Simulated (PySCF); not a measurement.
## BSiH2ClO: geometry relaxation

- system: BSiH2ClO
- method: RKS PBE0-D4/def2-TZVP, density fitting (PySCF 2.14.0)

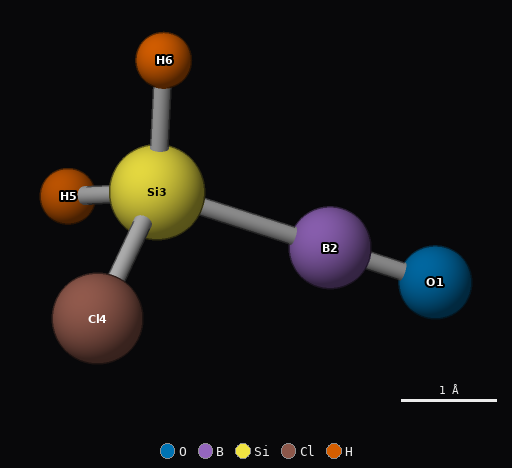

*The starting structure (ball-and-stick view, seen at a tilt; atoms are numbered from 1 in the order of the input).*

Bond lengths as drawn: B–O 1.22 Å, B–Si 2.00 Å, Cl–Si 2.08 Å and H–Si 1.50 Å.

Results in brief

```tsv
quantity	value
outcome	converged
total energy	−23149.6955 eV
largest force (length of the vector) at the end	0.005 eV/Å
hardware	2 threads of Oxide Virtual Turin-like, 27 GiB of memory available, shared host
wall time	57 s (CPU time 1.8 min)
peak memory	1.4 GiB
```

Input
```python
import json, numpy as np
from pyscf import gto, scf, dft, mp, cc
EV, BOHR = 27.211386245988, 0.529177210903
mol = gto.M(atom="""
O 0.992775 -2.224200 0.925214
B 0.578299 -1.166304 0.493098
Si -0.119457 0.563465 -0.221598
Cl -1.991782 0.172398 -1.031083
H 0.803020 1.078878 -1.284757
H -0.239972 1.559319 0.892665
""", basis="def2-tzvp", charge=0, spin=0, max_memory=4335, verbose=0)
def mean_field(mol, dm=None):
    mf = dft.RKS(mol, xc="pbe0").density_fit()
    mf.conv_tol = 1e-9; mf.grids.level = 4
    mf.kernel(dm0=dm)
    if not mf.converged: mf = mf.newton().run(mf.mo_coeff, mf.mo_occ)
    assert mf.converged
    return mf
def d4(mol):
    from pyscf.dispersion.dftd4 import DFTD4Dispersion
    real = gto.M(atom=[(mol.atom_pure_symbol(i), mol.atom_coord(i)) for i in range(6)], unit='B', charge=mol.charge, spin=None, basis='def2-svp', verbose=0)
    r = DFTD4Dispersion(real, xc="pbe0", atm=True).get_dispersion(grad=True); return r["energy"], r["gradient"]
def energy_and_gradient(mol, dm=None):
    mf = mean_field(mol, dm); e, g = d4(mol)
    return mf, (mf.e_tot + e) * EV, (mf.nuc_grad_method().kernel()[:6] + g) * EV / BOHR
out = {}
# rational-function steps on a BFGS-updated Hessian; the first Hessian (eV/A^2) comes from GFN2-xTB
H = np.load("h0.npy"); x = mol.atom_coords(unit="A").ravel(); dm = old = None; trust = 0.2; steps = []
for it in range(90):
    mol.set_geom_(x.reshape(-1, 3), unit="A"); mf, e, g = energy_and_gradient(mol, dm); g = g.ravel(); dm = mf.make_rdm1()
    print(f"relax step {it + 1}: E = {e:.6f} eV, largest force component {abs(g).max():.4f} eV/A", flush=True); steps.append([e, x.reshape(-1, 3).tolist(), (-g).reshape(-1, 3).tolist()])
    if abs(g).max() < 0.008: out['converged'] = True; break
    if old is not None:
        s, z = x - old[0], g - old[1]
        if s @ z > 1e-8: H = H + np.outer(z, z) / (s @ z) - np.outer(H @ s, H @ s) / (s @ H @ s)
        trust = max(0.03, trust / 2) if e > old[2] + 1e-4 else min(0.35, trust * 1.3)
    w, V = np.linalg.eigh(H); w = np.maximum(abs(w), 0.08); f = V.T @ g; M = np.diag(np.append(w, 0.0)); M[-1, :-1] = M[:-1, -1] = f
    dx = V @ (-f / (w - np.linalg.eigvalsh(M)[0])); big = np.linalg.norm(dx.reshape(-1, 3), axis=1).max(); dx *= min(1, trust / big)
    old = (x, g, e); x = x + dx
out.update(energy=e, forces=steps[-1][2], positions=steps[-1][1], steps=steps)
out['s2'] = mf.spin_square()[0]; out['nelec'] = mol.nelec
print(f"Total energy {out['energy']:.6f} eV, <S^2> {out['s2']:.4f}")
json.dump(out, open("out.json", "w"), default=float)
```

Launched with:
```bash
OMP_NUM_THREADS=2 python run.py
```

What the program printed
```
relax step 1: E = -23149.667320 eV, largest force component 1.1673 eV/A
relax step 2: E = -23149.690469 eV, largest force component 0.3765 eV/A
relax step 3: E = -23149.695056 eV, largest force component 0.0927 eV/A
relax step 4: E = -23149.695389 eV, largest force component 0.0300 eV/A
relax step 5: E = -23149.695435 eV, largest force component 0.0083 eV/A
relax step 6: E = -23149.695452 eV, largest force component 0.0035 eV/A
```

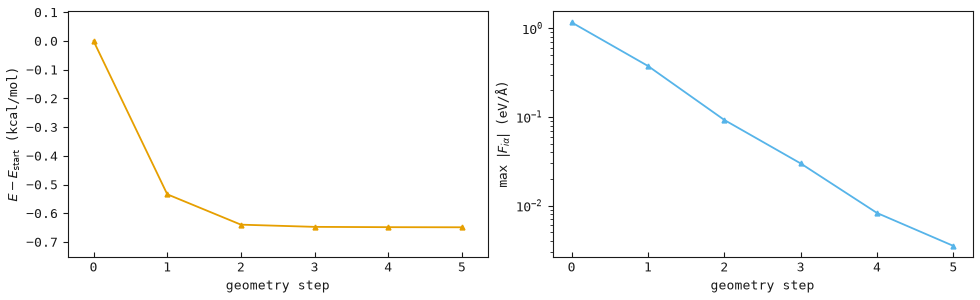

*Progress of the relaxation, step by step (the first geometry is step 0 here and step 1 in the log).*

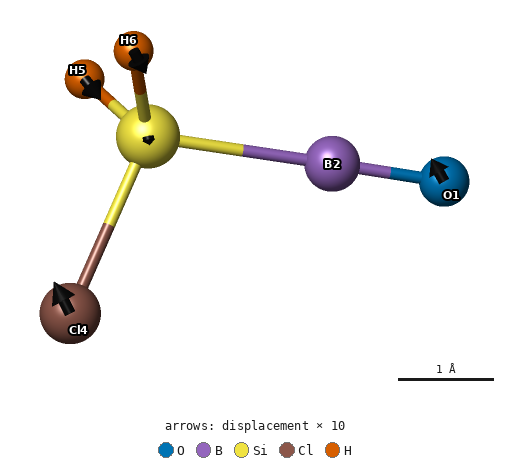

*The starting structure with the displacements as black arrows, magnified 10 times (ball-and-stick view, seen at a tilt). The two geometries are laid on each other by the best rigid fit.*

Over 5 geometry steps the energy falls by 0.65 kcal/mol. Largest force component: 1.2 eV/Å at the start, 0.0035 eV/Å at the end. Cl4 moves most after the best rigid fit: 0.038 Å. Largest moves by element: Cl 0.038 Å, H 0.030 Å, O 0.028 Å, Si 0.010 Å, B 0.003 Å. Among the contacts that change: Si3–Cl4 2.077 → 2.046 Å, Si3–H5 1.499 → 1.479 Å, O1–B2 1.216 → 1.200 Å, B2–Si3 1.997 → 1.993 Å. (Atoms are counted from 1 in the order of the input.)

```
Total energy -23149.695452 eV, <S^2> 0.0000
```

Trajectory as extended XYZ (Å, eV, eV/Å), 6 frames, from step=1 to step=6
```
6
Properties=species:S:1:pos:R:3:forces:R:3 step=1 energy=-23149.66732
O     0.9928   -2.2242    0.9252   -0.4359   1.1673  -0.4681
B     0.5783   -1.1663    0.4931    0.4049  -1.0914   0.4381
Si   -0.1195    0.5635   -0.2216   -0.2294   0.1891  -0.1471
Cl   -1.9918    0.1724   -1.0311    0.5168   0.1380   0.2155
H     0.8030    1.0789   -1.2848   -0.2464  -0.1453   0.2254
H    -0.2400    1.5593    0.8927   -0.0104  -0.2576  -0.2646
6
Properties=species:S:1:pos:R:3:forces:R:3 step=2 energy=-23149.69047
O     0.9965   -2.2036    0.9212    0.0428  -0.0599   0.0333
B     0.5803   -1.1632    0.4929   -0.0449   0.0613  -0.0350
Si   -0.1265    0.5580   -0.2240    0.2823  -0.0085   0.1349
Cl   -1.9544    0.2057   -1.0219   -0.3765  -0.0827  -0.1616
H     0.7777    1.0571   -1.2766    0.0755   0.0320  -0.0430
H    -0.2529    1.5306    0.8770    0.0204   0.0580   0.0708
6
Properties=species:S:1:pos:R:3:forces:R:3 step=3 energy=-23149.69506
O     0.9868   -2.2086    0.9160    0.0430  -0.0770   0.0372
B     0.5712   -1.1680    0.4885   -0.0460   0.0701  -0.0376
Si   -0.1206    0.5601   -0.2221   -0.0927  -0.0379  -0.0360
Cl   -1.9716    0.2125   -1.0333    0.0787   0.0162   0.0343
H     0.7922    1.0588   -1.2714    0.0179   0.0101  -0.0188
H    -0.2412    1.5314    0.8847   -0.0014   0.0187   0.0202
6
Properties=species:S:1:pos:R:3:forces:R:3 step=4 energy=-23149.69539
O     0.9924   -2.2064    0.9159   -0.0030   0.0275  -0.0077
B     0.5708   -1.1673    0.4866    0.0014  -0.0300   0.0073
Si   -0.1252    0.5593   -0.2246    0.0112   0.0165   0.0022
Cl   -1.9715    0.2103   -1.0334    0.0019   0.0038  -0.0002
H     0.7905    1.0604   -1.2737   -0.0111  -0.0064   0.0095
H    -0.2443    1.5323    0.8843   -0.0008  -0.0113  -0.0116
6
Properties=species:S:1:pos:R:3:forces:R:3 step=5 energy=-23149.69544
O     0.9928   -2.2057    0.9146    0.0016   0.0083  -0.0012
B     0.5692   -1.1679    0.4849   -0.0030  -0.0080   0.0003
Si   -0.1260    0.5596   -0.2255    0.0030  -0.0001   0.0014
Cl   -1.9721    0.2139   -1.0357   -0.0037   0.0005  -0.0020
H     0.7893    1.0600   -1.2740    0.0008  -0.0002   0.0006
H    -0.2455    1.5310    0.8834    0.0008  -0.0004   0.0003
6
Properties=species:S:1:pos:R:3:forces:R:3 step=6 energy=-23149.69545
O     0.9922   -2.2052    0.9119    0.0029  -0.0032   0.0020
B     0.5663   -1.1686    0.4819   -0.0035   0.0029  -0.0025
Si   -0.1276    0.5598   -0.2273   -0.0005  -0.0019   0.0002
Cl   -1.9737    0.2183   -1.0396   -0.0015  -0.0001  -0.0008
H     0.7893    1.0604   -1.2741    0.0021   0.0009  -0.0016
H    -0.2466    1.5297    0.8829    0.0002   0.0016   0.0021
```
